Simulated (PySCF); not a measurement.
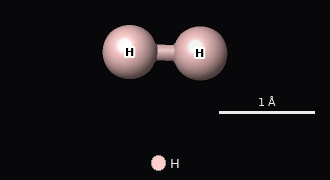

**Figure 1.** The starting structure (ball-and-stick view, seen at a tilt).

# Geometry relaxation of H2

- system: H2
- method: RKS PBE0-D4/def2-TZVP, density fitting (PySCF 2.14.0)

## Input file
```python
import json, numpy as np
from pyscf import gto, scf, dft, mp, cc
EV, BOHR = 27.211386245988, 0.529177210903
mol = gto.M(atom="""
H 0.752063 3.582291 -2.497141
H 1.014983 3.291706 -1.861593
""", basis="def2-tzvp", charge=0, spin=0, max_memory=8670, verbose=0)
def mean_field(mol, dm=None):
    mf = dft.RKS(mol, xc="pbe0").density_fit()
    mf.conv_tol = 1e-9; mf.grids.level = 4
    mf.kernel(dm0=dm)
    if not mf.converged: mf = mf.newton().run(mf.mo_coeff, mf.mo_occ)
    assert mf.converged
    return mf
def d4(mol):
    from pyscf.dispersion.dftd4 import DFTD4Dispersion
    real = gto.M(atom=[(mol.atom_pure_symbol(i), mol.atom_coord(i)) for i in range(2)], unit='B', charge=mol.charge, spin=None, basis='def2-svp', verbose=0)
    r = DFTD4Dispersion(real, xc="pbe0", atm=True).get_dispersion(grad=True); return r["energy"], r["gradient"]
def energy_and_gradient(mol, dm=None):
    mf = mean_field(mol, dm); e, g = d4(mol)
    return mf, (mf.e_tot + e) * EV, (mf.nuc_grad_method().kernel()[:2] + g) * EV / BOHR
out = {}
# rational-function steps on a BFGS-updated Hessian; the first Hessian (eV/A^2) comes from GFN2-xTB
H = np.load("h0.npy"); x = mol.atom_coords(unit="A").ravel(); dm = old = None; trust = 0.2; steps = []
for it in range(90):
    mol.set_geom_(x.reshape(-1, 3), unit="A"); mf, e, g = energy_and_gradient(mol, dm); g = g.ravel(); dm = mf.make_rdm1()
    print(f"relax step {it + 1}: E = {e:.6f} eV, largest force component {abs(g).max():.4f} eV/A", flush=True); steps.append([e, x.reshape(-1, 3).tolist(), (-g).reshape(-1, 3).tolist()])
    if abs(g).max() < 0.008: out['converged'] = True; break
    if old is not None:
        s, z = x - old[0], g - old[1]
        if s @ z > 1e-8: H = H + np.outer(z, z) / (s @ z) - np.outer(H @ s, H @ s) / (s @ H @ s)
        trust = max(0.03, trust / 2) if e > old[2] + 1e-4 else min(0.35, trust * 1.3)
    w, V = np.linalg.eigh(H); w = np.maximum(abs(w), 0.08); f = V.T @ g; M = np.diag(np.append(w, 0.0)); M[-1, :-1] = M[:-1, -1] = f
    dx = V @ (-f / (w - np.linalg.eigvalsh(M)[0])); big = np.linalg.norm(dx.reshape(-1, 3), axis=1).max(); dx *= min(1, trust / big)
    old = (x, g, e); x = x + dx
out.update(energy=e, forces=steps[-1][2], positions=steps[-1][1], steps=steps)
out['s2'] = mf.spin_square()[0]; out['nelec'] = mol.nelec
print(f"Total energy {out['energy']:.6f} eV, <S^2> {out['s2']:.4f}")
json.dump(out, open("out.json", "w"), default=float)
```

Hardware: 4 threads of Intel Xeon @ 2.50GHz, 180 GiB of memory available, shared host.

Run as:
```bash
OMP_NUM_THREADS=4 python run.py
```

## Log
```
relax step 1: E = -31.790793 eV, largest force component 0.0189 eV/A
relax step 2: E = -31.790800 eV, largest force component 0.0024 eV/A
Total energy -31.790800 eV, <S^2> 0.0000
```

## Trajectory as extended XYZ (Å, eV, eV/Å), 2 frames, from step=1 to step=2
```
2
Properties=species:S:1:pos:R:3:forces:R:3 step=1 energy=-31.79079
H     0.7521    3.5823   -2.4971    0.0078  -0.0086   0.0189
H     1.0150    3.2917   -1.8616   -0.0078   0.0086  -0.0189
2
Properties=species:S:1:pos:R:3:forces:R:3 step=2 energy=-31.79080
H     0.7522    3.5822   -2.4968   -0.0010   0.0011  -0.0024
H     1.0149    3.2918   -1.8619    0.0010  -0.0011   0.0024
```

## Summary

- outcome: converged
- total energy: −31.7908 eV
- largest force (length of the vector) at the end: 0.003 eV/Å
- wall time: 2.7 s (CPU time 4.1 s)
- peak memory: 0.17 GiB
